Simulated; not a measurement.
## Electronic structure of CHAlF2O in real space

The calculation's input:

```
crystal:
  periodic: [false, false, false]
  atoms:
    - symbol: C
      position_ang: [-0.271738, -0.221311, -2.729261]
    - symbol: Al
      position_ang: [-0.745857, -0.056654, 0.635098]
    - symbol: F
      position_ang: [-2.186947, -0.872893, 0.508725]
    - symbol: F
      position_ang: [-0.813711, 1.602226, 0.585873]
    - symbol: O
      position_ang: [-0.399192, -0.180740, -1.604017]
    - symbol: H
      position_ang: [0.553545, -0.792197, 1.103443]
basis:
  gaussian:
    orbitals: def2-TZVPD
output:
  forces: true
  orbitals: {seedname: orbitals}
hamiltonian:
  xc: pbe0
```

Launched as:

```sh
dft run input.yaml --threads 1 --pin off --max-ram 2610MiB --events-out events.jsonl --progress --plain --runs-dir runs
```

Geometry: PBE0-D3(BJ)/def2-SVP.

Level of theory: isolated molecule in a Gaussian basis; Kohn-Sham density functional theory, functional PBE0.

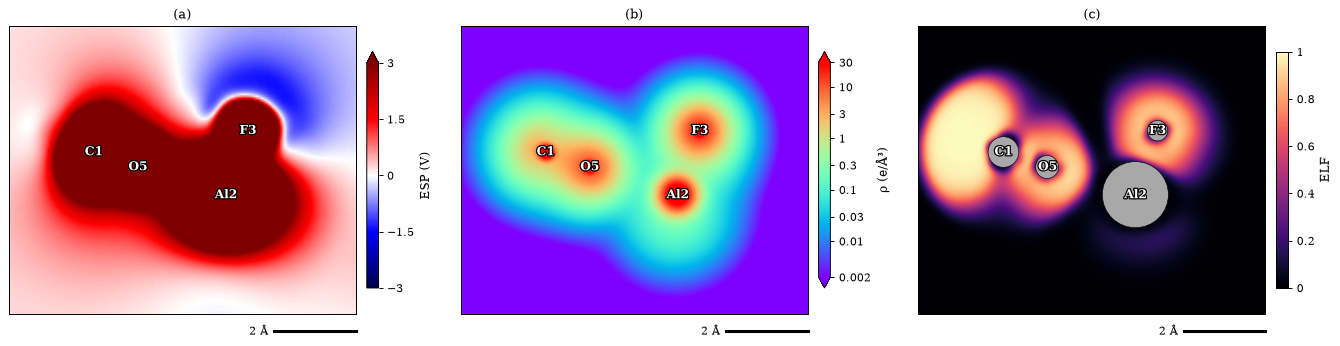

Figure 1. (a) molecular electrostatic potential; (b) electron density; (c) electron localisation function on the plane of atoms F3, Al2 and O5. Grey discs cover the atomic cores in the ELF map.

What do the fields say about this system?

- The section cuts through C, Al, F and O sites.
- C–O (1.13 Å): the density is about 4.2 e/Å³ at the midpoint; the ELF peaks at about 0.85 between the atoms: a multiple bond.
- Al–F (1.66 Å): ρ is about 0.89 e/Å³ halfway; the ELF peaks at about 0.85 in the valence shell of F, 0.6 Å from its nucleus, and is about 0.40 at the midpoint.
- Al–O (2.27 Å): ρ is about 0.19 e/Å³ halfway, with its minimum of 0.14 e/Å³ about 1.0 Å from Al; the ELF peaks at about 0.90 in the valence shell of O, 0.7 Å from its nucleus, and is about 0.25 at the midpoint.
- The ELF also peaks beside C1 and F3, away from the bonds: lone-pair regions.
- In this plane, outside the dense part of the molecule, the potential is most negative (−1.4 V) near F3.

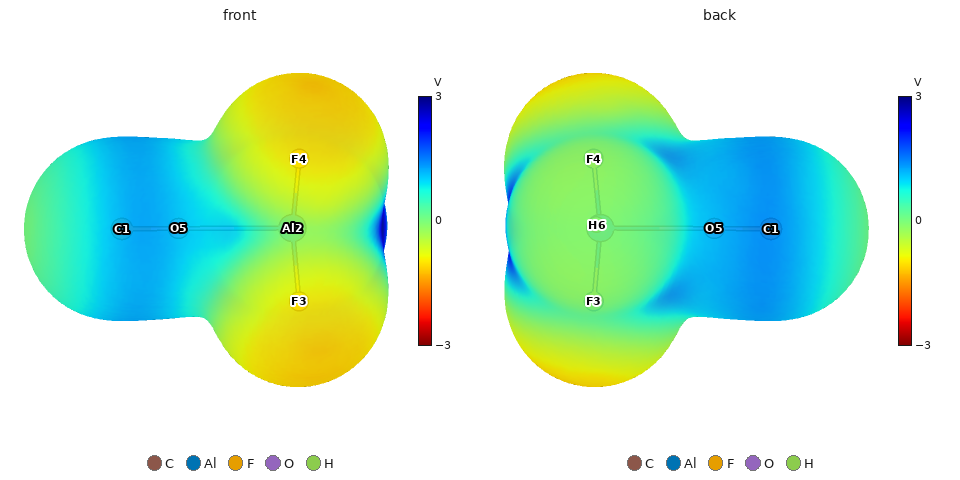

Figure 2. The electrostatic potential painted on the density surface at 0.001 e/bohr³, seen from the front and from behind; red is negative and blue positive.

Where is the surface potential most negative and most positive?

The most negative region (about −1.2 V, or −28 kcal/mol for a unit charge) lies over F3 and F4, the most positive (about +2.5 V, or +58 kcal/mol for a unit charge) over Al2.

How polar is the molecule by this calculation?

Its dipole moment is 2.43 D.

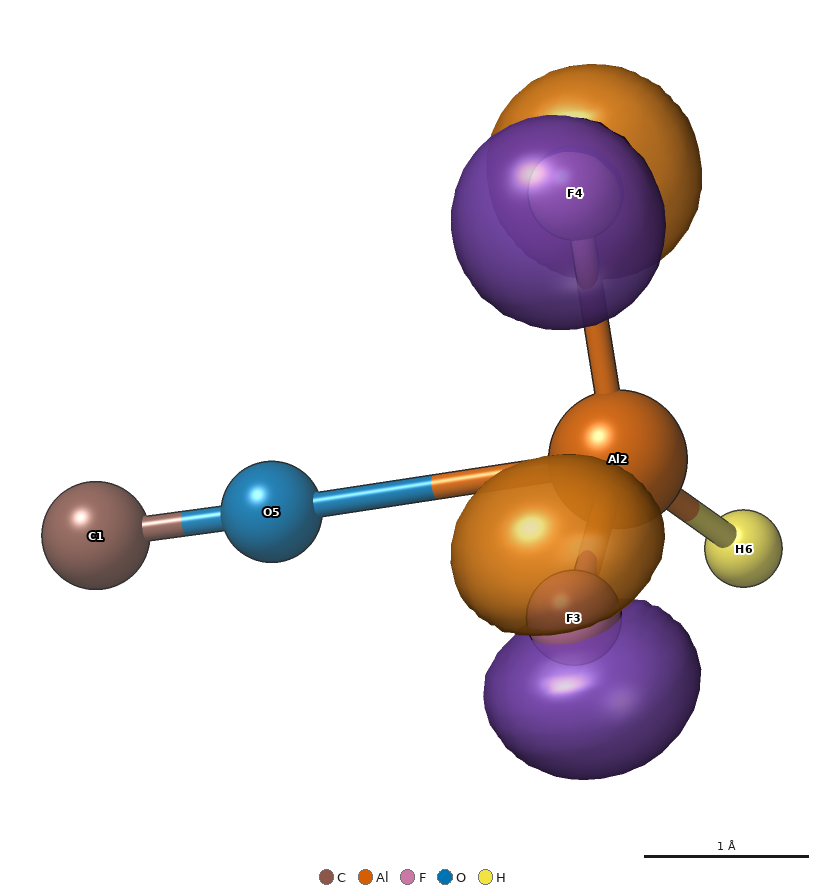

Figure 3. The HOMO−1 at ±0.2 Å⁻³ᐟ² (orange and purple are the two phases), seen at a tilt.

Describe this orbital and give its energy.

Its weight (Hirshfeld) is mainly on F4 (about 45 %) and F3 (about 45 %); largely a combination of lone pairs on F4 and F3. Its energy is −11.15 eV.

Time and hardware: the run behind this (6 atoms in its input) took 22 s of wall time on one thread of AMD EPYC (Zen 3). The host was shared with other jobs. The program was a development build.
